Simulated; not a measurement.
# SiCl2 on Si(100)-2x1, underside capped with H: molecular dynamics, part 2 of 3

Aim: see how the atoms of the slab or sheet move when hot. The start is relaxed first. Runs: 300 steps of 0.75 fs under a Langevin thermostat at 500 K; 300 steps of 0.5 fs under a Langevin thermostat at 750 K. The slab cell is 2×2, and the adsorbate is set down on it by hand.

DFT PBE, plane waves, PAW, scalar-relativistic, no spin polarisation.

**6. The trajectory**

One step in 22; energies are changes from step 0; msd is the mean square displacement from the start, of the atoms that may move:

```
time (fs)  T (K)  potential energy change (meV/atom)  height over the top layer (Å)  msd Cl (Å²)  msd Si (Å²)
      0.0    500                                 0.0                           2.70        0.000        0.000
     16.5    229                                21.2                           2.73        0.013        0.007
     33.0    304                                17.6                           2.76        0.039        0.014
     49.5    237                                24.0                           2.78        0.065        0.020
     66.0    204                                25.5                           2.79        0.080        0.024
     82.5    238                                24.3                           2.77        0.087        0.023
     99.0    379                                14.9                           2.76        0.096        0.020
    115.5    271                                26.5                           2.74        0.101        0.022
    132.0    357                                23.7                           2.72        0.104        0.026
    148.5    329                                27.4                           2.71        0.091        0.032
    165.0    364                                29.7                           2.69        0.105        0.034
    181.5    398                                30.5                           2.68        0.131        0.034
    198.0    470                                25.2                           2.69        0.141        0.036
    214.5    361                                31.7                           2.72        0.144        0.043
    225.0    260                                40.5                           2.74        0.150        0.046
```

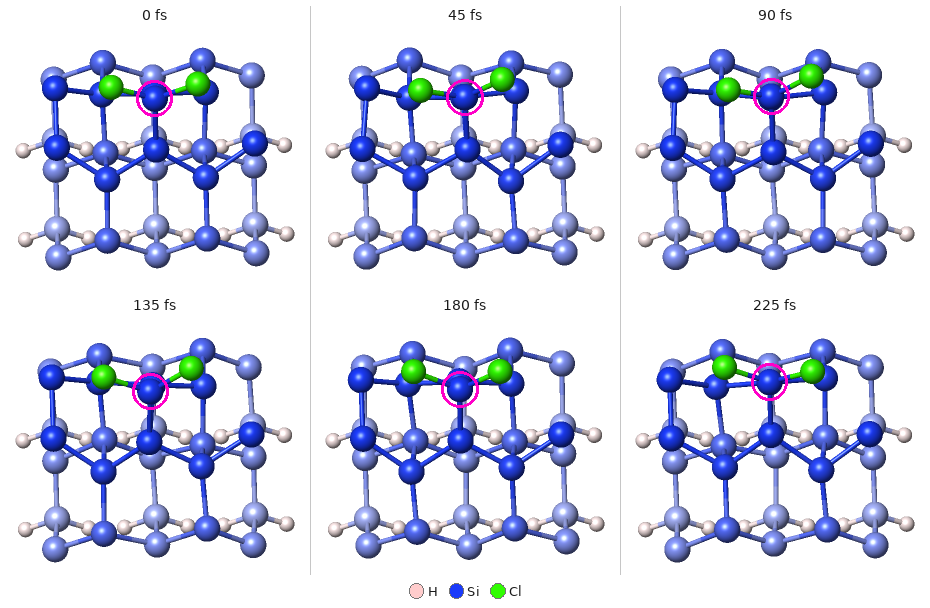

Six frames of the run, seen from above, slightly tilted. Each atom of the cell is drawn once, at one copy chosen for all pictures, so bonds across the cell's faces may be missing, with copies of the slab's atoms added to fill out the patch; deeper layers are paler. Atoms are followed across the cell's faces. Sticks are the contacts of the first frame, kept unless stretched by 40 %.

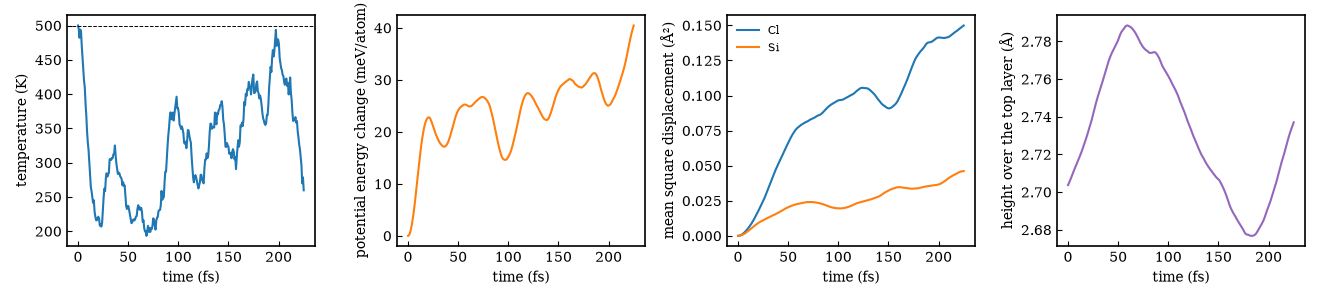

Traces against time; each panel has its own scale. The dashed line is the set temperature.

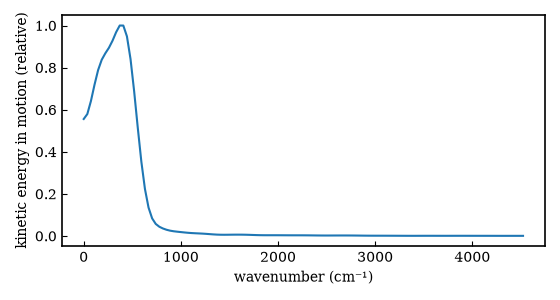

Power spectrum of the mass-weighted velocities; a run of 225 fs resolves no finer than about 300 cm⁻¹.

Maxima of the velocity power spectrum (cm⁻¹, relative height; resolution about 300 cm⁻¹): 370 (100).

**7. Positions and forces**

Positions (Å) and forces (eV/Å):

```xyz
31
Lattice="7.679 0.000 0.000 0.000 7.679 0.000 0.000 0.000 19.256" Properties=species:S:1:pos:R:3:forces:R:3 pbc="T T T" time_fs=75.0 T=219 dE=0.8272
H     3.144    0.000    1.000   -0.642   -0.073   -0.070
H     0.696    0.000    1.000    0.600   -0.075   -0.002
H     6.983    0.000    1.000   -0.630   -0.106   -0.124
H     4.535    0.000    1.000    0.539   -0.118    0.112
H     3.144    3.840    1.000   -0.665    0.126   -0.091
H     0.696    3.840    1.000    0.580    0.146    0.064
H     6.983    3.840    1.000   -0.625    0.120   -0.077
H     4.535    3.840    1.000    0.588    0.126    0.042
Si    1.920    0.000    1.865    0.029   -1.609   -0.022
Si    5.759    0.000    1.865    0.457    0.280   -0.572
Si    1.920    3.840    1.865    0.390   -0.709    0.059
Si    5.759    3.840    1.865    0.067    0.955   -0.276
Si    1.991    1.834    3.147    0.268    1.362    0.564
Si    5.874    1.944    3.090   -0.410   -0.240    0.653
Si    2.010    5.639    3.332   -0.050    1.381   -0.157
Si    5.893    5.840    3.240   -0.711   -0.991    0.487
Si    0.052    2.001    4.460    0.551   -1.078    0.099
Si    3.988    1.847    4.481   -0.681   -0.202   -0.229
Si    0.041    5.692    4.702    0.857    0.120   -0.116
Si    3.982    5.890    4.726   -0.535   -0.606   -0.378
Si    0.165    0.044    5.869   -0.186    0.995    0.274
Si    3.753    0.108    6.118    0.322    0.419   -0.327
Si    0.142    3.729    6.026   -0.927    0.446    0.009
Si    3.905    3.775    5.833    0.932    0.361    0.288
Si    1.869    0.577    7.497    0.214   -0.175   -0.231
Si    5.858    0.778    6.944   -0.044   -0.241    0.323
Si    2.083    2.782    6.758   -0.268   -0.450    0.001
Si    5.803    3.212    7.164   -0.058   -0.563    0.298
Si    5.877    1.705    9.111   -0.883    0.406   -0.501
Cl    4.334    1.653   10.538    0.040   -0.038   -0.449
Cl    7.512    2.035   10.256    0.879    0.031    0.349
31
Lattice="7.679 0.000 0.000 0.000 7.679 0.000 0.000 0.000 19.256" Properties=species:S:1:pos:R:3:forces:R:3 pbc="T T T" time_fs=150.0 T=323 dE=0.8705
H     3.144    0.000    1.000   -0.653    0.070   -0.094
H     0.696    0.000    1.000    0.581   -0.111    0.036
H     6.983    0.000    1.000   -0.597   -0.113   -0.019
H     4.535    0.000    1.000    0.600   -0.024    0.020
H     3.144    3.840    1.000   -0.631   -0.045   -0.034
H     0.696    3.840    1.000    0.596    0.186    0.018
H     6.983    3.840    1.000   -0.642    0.205   -0.082
H     4.535    3.840    1.000    0.594    0.017    0.080
Si    1.920    0.000    1.865    0.432   -0.525    0.093
Si    5.759    0.000    1.865   -0.091   -0.330    0.002
Si    1.920    3.840    1.865    0.007   -0.904   -0.201
Si    5.759    3.840    1.865    0.402    0.042    0.396
Si    1.873    1.888    3.219    0.580    0.450   -0.275
Si    5.873    1.886    3.186   -1.049    0.662   -0.387
Si    2.047    5.678    3.202   -0.916    1.363    0.757
Si    5.765    5.781    3.298   -0.551   -0.140   -0.017
Si   -0.005    1.788    4.570    0.364    0.217   -0.154
Si    3.892    2.060    4.486    0.035   -0.495   -0.473
Si    0.027    5.891    4.597    0.931   -1.092   -0.297
Si    3.811    5.810    4.793    0.561    0.038   -0.685
Si    0.236    0.007    6.034   -0.706    0.697    0.668
Si    3.851    0.220    5.902    0.120   -0.084    0.434
Si    0.147    3.786    5.761    0.335    0.213    0.338
Si    3.924    3.826    6.078    1.210    0.110    0.277
Si    2.092    0.508    7.430   -0.261    0.046    0.112
Si    5.826    0.664    7.145    0.756    0.333   -0.140
Si    2.048    2.710    6.682   -0.571   -0.032    0.028
Si    6.058    3.182    7.122   -1.243   -0.491   -0.051
Si    6.013    1.981    9.147   -1.752   -0.595   -1.290
Cl    4.355    1.678   10.391    0.191    0.357   -0.027
Cl    7.688    1.794   10.179    1.368   -0.024    0.968
31
Lattice="7.679 0.000 0.000 0.000 7.679 0.000 0.000 0.000 19.256" Properties=species:S:1:pos:R:3:forces:R:3 pbc="T T T" time_fs=225.0 T=260 dE=1.2543
H     3.144    0.000    1.000   -0.619   -0.125   -0.021
H     0.696    0.000    1.000    0.562   -0.116    0.051
H     6.983    0.000    1.000   -0.611    0.062   -0.045
H     4.535    0.000    1.000    0.607   -0.167    0.013
H     3.144    3.840    1.000   -0.649    0.104   -0.081
H     0.696    3.840    1.000    0.590    0.039    0.043
H     6.983    3.840    1.000   -0.606    0.037   -0.010
H     4.535    3.840    1.000    0.593    0.234    0.049
Si    1.920    0.000    1.865    0.211    0.529    0.046
Si    5.759    0.000    1.865    0.105   -0.732    0.373
Si    1.920    3.840    1.865    0.361    1.374    0.135
Si    5.759    3.840    1.865    0.052   -0.655    0.459
Si    1.964    1.979    3.149    0.908   -0.798    0.274
Si    5.713    1.861    3.227   -0.252    0.867    0.012
Si    1.959    5.869    3.321   -0.753   -1.412    0.111
Si    5.888    5.696    3.303   -0.899    1.011    0.460
Si    0.072    1.964    4.358   -0.851   -0.385    0.850
Si    3.806    1.878    4.769    0.264    0.308   -1.345
Si    0.026    5.828    4.873    0.603   -1.197   -1.285
Si    3.823    5.849    4.756    0.916   -0.722   -1.283
Si    0.315    0.145    5.896    0.224    1.052    1.029
Si    3.777   -0.023    6.106    0.793    1.050    0.393
Si    0.063    3.684    6.005    0.713    0.304   -0.409
Si    4.011    3.938    6.099   -0.045   -1.296    0.592
Si    2.133    0.648    7.613   -1.072   -0.904   -0.125
Si    5.937    0.525    6.963   -0.436    0.244    0.660
Si    2.108    2.753    6.750    0.078    0.945   -0.347
Si    5.938    2.920    7.208   -0.749    0.422   -0.049
Si    5.964    1.597    9.160    0.110   -0.060   -0.823
Cl    4.296    1.774   10.367    0.028   -0.095    0.103
Cl    7.704    1.470   10.277   -0.173    0.083    0.171
```

On run 1: Against a set 500 K the second half averages 363 K with a spread of 56 K (in equilibrium 19 atoms would scatter by about 94 K, over a far longer run); 28 meV/atom has gone into potential energy, and a thermostat that acts over some 200 fs has not made it up in 225 fs. No atom gets farther than 0.50 Å from its start, with the drift of the whole removed, against a typical distance of 2.3 Å between sites at the start.

**8. Run 2**

300 steps of 0.5 fs under a Langevin thermostat at 750 K, starting from the last frame of an earlier run, with new velocities.

input.yaml reads:

```yaml
accuracy: low
crystal:
  lattice:
    - [7.67918, 0.0, 0.0]
    - [0.0, 7.67918, 0.0]
    - [0.0, 0.0, 19.2555]
  atoms:
    - { symbol: H, position: [0.409392, 0.0, 0.0519332] }
    - { symbol: H, position: [0.090608, 0.0, 0.0519332] }
    - { symbol: H, position: [0.909392, 0.0, 0.0519332] }
    - { symbol: H, position: [0.590608, 0.0, 0.0519332] }
    - { symbol: H, position: [0.409392, 0.5, 0.0519332] }
    - { symbol: H, position: [0.090608, 0.5, 0.0519332] }
    - { symbol: H, position: [0.909392, 0.5, 0.0519332] }
    - { symbol: H, position: [0.590608, 0.5, 0.0519332] }
    - { symbol: Si, position: [0.25, 0.0, 0.0968814] }
    - { symbol: Si, position: [0.75, 0.0, 0.0968814] }
    - { symbol: Si, position: [0.25, 0.5, 0.0968814] }
    - { symbol: Si, position: [0.75, 0.5, 0.0968814] }
    - { symbol: Si, position: [0.25571824, 0.25769276, 0.16351901] }
    - { symbol: Si, position: [0.74400394, 0.24237125, 0.16760965] }
    - { symbol: Si, position: [0.25508113, 0.76430973, 0.17248049] }
    - { symbol: Si, position: [0.76679022, 0.74176275, 0.1715382] }
    - { symbol: Si, position: [0.00943149, 0.25576692, 0.22632076] }
    - { symbol: Si, position: [0.49559362, 0.24460077, 0.24766069] }
    - { symbol: Si, position: [0.00341534, 0.75891249, 0.2530536] }
    - { symbol: Si, position: [0.49782333, 0.76162578, 0.24699892] }
    - { symbol: Si, position: [0.04095119, 0.01890002, 0.30619335] }
    - { symbol: Si, position: [0.49186906, -0.00299342, 0.31712323] }
    - { symbol: Si, position: [0.00826059, 0.47977543, 0.31184912] }
    - { symbol: Si, position: [0.52234955, 0.51285006, 0.31675959] }
    - { symbol: Si, position: [0.27777419, 0.08440633, 0.39537459] }
    - { symbol: Si, position: [0.77315488, 0.06842445, 0.36163589] }
    - { symbol: Si, position: [0.27447341, 0.35846651, 0.35057556] }
    - { symbol: Si, position: [0.77323461, 0.38029007, 0.37433795] }
    - { symbol: Si, position: [0.77661887, 0.20800272, 0.47571457] }
    - { symbol: Cl, position: [0.55947025, 0.23095666, 0.53840988] }
    - { symbol: Cl, position: [1.0032857, 0.19148878, 0.53372626] }
basis:
  ecutwfc: 420.0
kpoints:
  mp_grid: { grid: [2, 2, 1] }
hamiltonian:
  xc: pbe
  pseudopotentials: { kind: paw, paw: { folder: soft_1 } }
scf:
  occupations: { method: fermi_dirac, width: 0.05 }
  lower_state_search: "off"
md:
  timestep: 0.5
  n_steps: 300
  ensemble: nvt_langevin
  temperature: 750.0
  initial_velocities: maxwell_boltzmann
  seed: 247715
  friction: 0.005
  constraints: [{ sites: [0, 1, 2, 3, 4, 5, 6, 7, 8, 9, 10, 11] }]
```

Run with:

```console
$ dft run input.yaml --threads 2 --pin off --max-ram 5120MiB --backend cpu --events-out ev --progress --plain --runs-dir out
```

Log (excerpt; [...] marks lines left out):

```text
Warning: md: disabling space-group detection — thermal motion breaks the input geometry's symmetry, so no spatial operation reduces the k-mesh or symmetrises the density; time reversal is kept, so that k and −k are solved as one point where they differ and the mesh holds both, and exact [...]
Warning: RAYON_NUM_THREADS=2 ignored (pool sized by the plan → 2); use --threads N
[...]
Pseudopotentials: kind: paw
Pseudopotential: H, paw, valence charge 1, recommended cutoff 420 eV (normal), <dir>
Pseudopotential: Si, paw, valence charge 4, recommended cutoff 420 eV (normal), <dir>
[...]
md step     6: t =     3.00 fs  T =   768.3 K  F+E_penalty+E_count = -15633.09785634 eV  E_kin = 1.886894 eV  (3 SCF iters)
[...]
md step    12: t =     6.00 fs  T =   753.8 K  F+E_penalty+E_count = -15633.03526549 eV  E_kin = 1.851347 eV  (3 SCF iters)
[...]
md step    18: t =     9.00 fs  T =   693.2 K  F+E_penalty+E_count = -15632.95916854 eV  E_kin = 1.702409 eV  (4 SCF iters)
[...]
md step    23: t =    11.50 fs  T =   699.5 K  F+E_penalty+E_count = -15632.87841361 eV  E_kin = 1.717816 eV  (3 SCF iters)
md step    24: t =    12.00 fs  T =   681.9 K  F+E_penalty+E_count = -15632.86250974 eV  E_kin = 1.674709 eV  (3 SCF iters)
```

**9. The log goes on: dynamics from the last frame of the run before**

Output, continued (excerpt; [...] marks lines left out):

```text
md step    25: t =    12.50 fs  T =   660.5 K  F+E_penalty+E_count = -15632.84818581 eV  E_kin = 1.622213 eV  (3 SCF iters)
[...]
md step    37: t =    18.50 fs  T =   580.8 K  F+E_penalty+E_count = -15632.73076413 eV  E_kin = 1.426485 eV  (4 SCF iters)
[...]
md step    49: t =    24.50 fs  T =   690.0 K  F+E_penalty+E_count = -15632.77240793 eV  E_kin = 1.694651 eV  (3 SCF iters)
[...]
  atom   3  H     -0.59131551    -0.18044874    -0.13716126
  atom   4  H      0.55175333    -0.16121982     0.06513087
  atom   5  H     -0.62620199     0.04594919    -0.01377575
  atom   6  H      0.58699162     0.16772232     0.00438846
  atom   7  H     -0.63816260     0.15966303    -0.16212964
  atom   8  H      0.61272573     0.10137721    -0.02770535
[...]
--- Band table (eV) ---
[...]
--- MD trajectory: 300 steps, t = 0.0 → 150.0 fs ---
  final state: T = 669.5 K   F+E_penalty+E_count = -15632.56568813 eV   E_kin = 1.644291 eV
```

Wall time 12 min (2 threads of AMD EPYC 9R45 (Zen 5), shared host); peak memory 1.7 GiB.

**10. Frames and traces**

The trajectory, every 12 steps (energies from step 0); msd is the mean square displacement from the start, of the atoms that may move:

```
time (fs)  T (K)  potential energy change (meV/atom)  height over the top layer (Å)  msd Cl (Å²)  msd Si (Å²)
      0.0    750                                 0.0                           2.74        0.000        0.000
      6.0    754                                 2.7                           2.73        0.001        0.003
     12.0    682                                 8.3                           2.73        0.003        0.010
     18.0    579                                12.4                           2.73        0.007        0.019
     24.0    680                                11.4                           2.72        0.012        0.029
     30.0    706                                10.0                           2.72        0.022        0.040
     36.0    719                                 8.5                           2.71        0.038        0.049
     42.0    723                                 9.4                           2.70        0.058        0.057
     48.0    577                                15.2                           2.69        0.081        0.062
     54.0    555                                21.1                           2.68        0.102        0.067
     60.0    578                                23.8                           2.68        0.124        0.071
     66.0    630                                21.4                           2.68        0.148        0.071
     72.0    707                                15.7                           2.67        0.177        0.071
     78.0    748                                11.4                           2.67        0.210        0.071
     84.0    777                                10.3                           2.68        0.246        0.072
     90.0    796                                11.4                           2.68        0.291        0.073
     96.0    694                                14.4                           2.69        0.337        0.076
    102.0    670                                15.4                           2.70        0.376        0.079
    108.0    699                                15.7                           2.70        0.412        0.082
    114.0    661                                14.4                           2.71        0.449        0.085
    120.0    728                                 9.2                           2.72        0.477        0.087
    126.0    751                                 5.6                           2.72        0.502        0.089
    132.0    750                                 9.0                           2.72        0.525        0.093
    138.0    687                                14.0                           2.72        0.550        0.099
    144.0    623                                17.0                           2.73        0.572        0.104
    150.0    670                                17.8                           2.73        0.586        0.107
```

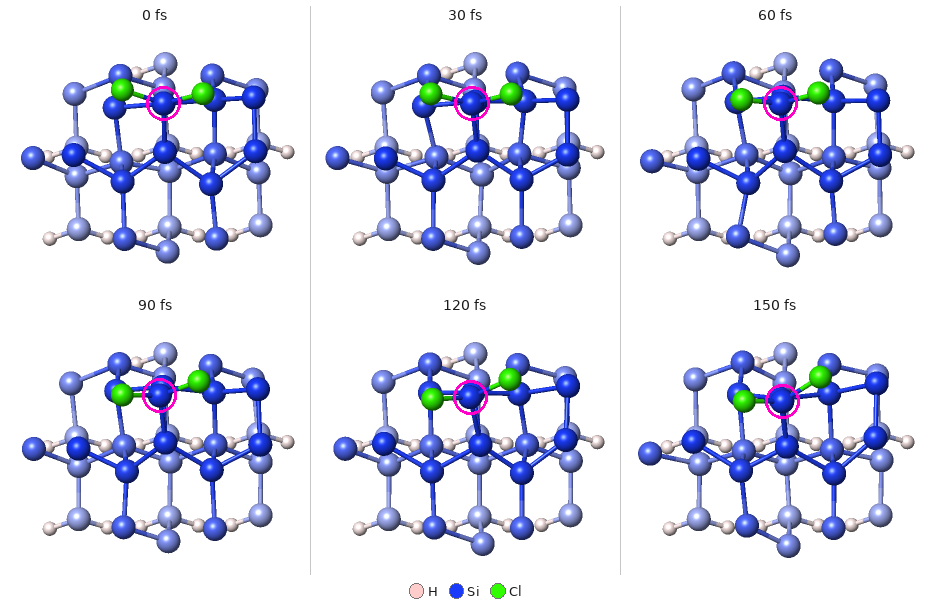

Six frames of the run, seen from above, slightly tilted. Each atom of the cell is drawn once, at one copy chosen for all pictures, so bonds across the cell's faces may be missing, with copies of the slab's atoms added to fill out the patch; deeper layers are paler. Atoms are followed across the cell's faces. Sticks are the contacts of the first frame, kept unless stretched by 40 %.

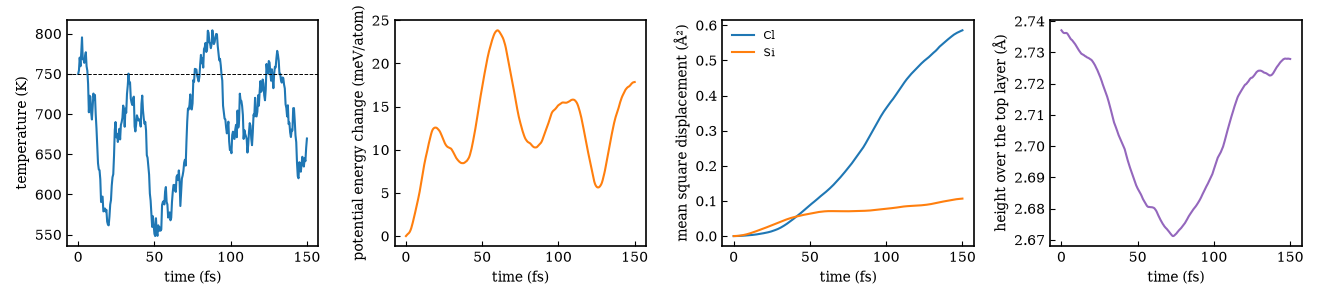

Traces against time; each panel has its own scale. The dashed line is the set temperature.

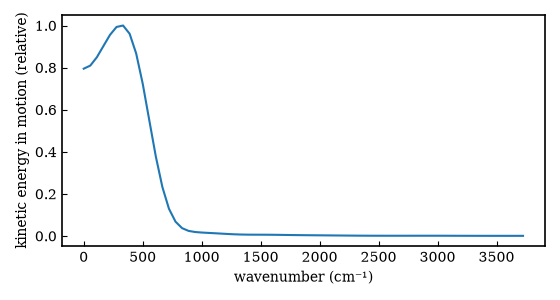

Power spectrum of the mass-weighted velocities; a run of 150 fs resolves no finer than about 440 cm⁻¹.

Maxima of the velocity power spectrum (cm⁻¹, relative height; resolution about 440 cm⁻¹): 330 (100).

[end of part 2 of 3]
